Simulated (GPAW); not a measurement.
# Carbon nanotube (4, 4); one C replaced by Si: one junction, three ways to compute it

The conductance of a carbon nanotube (4, 4); one C replaced by Si at zero bias, for electrons of each energy, on one geometry (GPAW), by PBE and SZP basis; PBE and SZ basis; revPBE and SZP basis. SZ, SZP and DZP are atomic-orbital bases of growing size. The atoms stand where they were built, without relaxation. Both spins are treated alike.

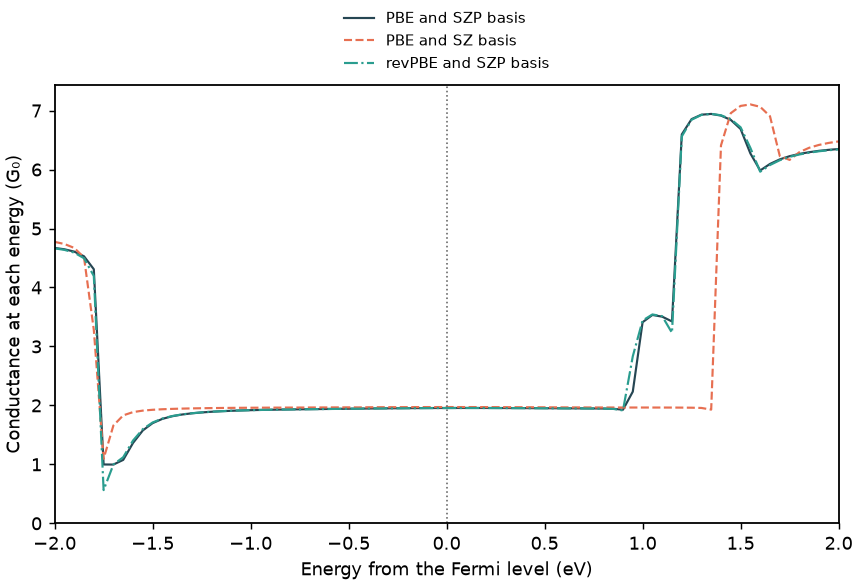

```
                 run  conductance at the Fermi level (G₀ = 2e²/h)
   PBE and SZP basis                                         1.96
    PBE and SZ basis                                         1.97
revPBE and SZP basis                                         1.95
```

At the Fermi level the conductances lie within 1 % of each other. The largest difference from the first one anywhere in the window is 5.0 G₀. Peaks and dips narrower than the step between energies can be missed or misdrawn.

Measured cost of this study's runs, whether or not they are used above (GPAW, transmission, SiC191, 192 atoms, k-mesh 1×1×3, transverse mesh 1×1), all on 1 thread of Intel Xeon Platinum 8259CL at 2.50GHz (Skylake/Cascade Lake), shared host:

| level | basis | wall time |
| --- | --- | --- |
| PBE, LCAO | szp(dzp) | 44 min |
| PBE, LCAO | sz(dzp) | 8.4 min |
| revPBE, LCAO | szp(dzp) | 42 min |
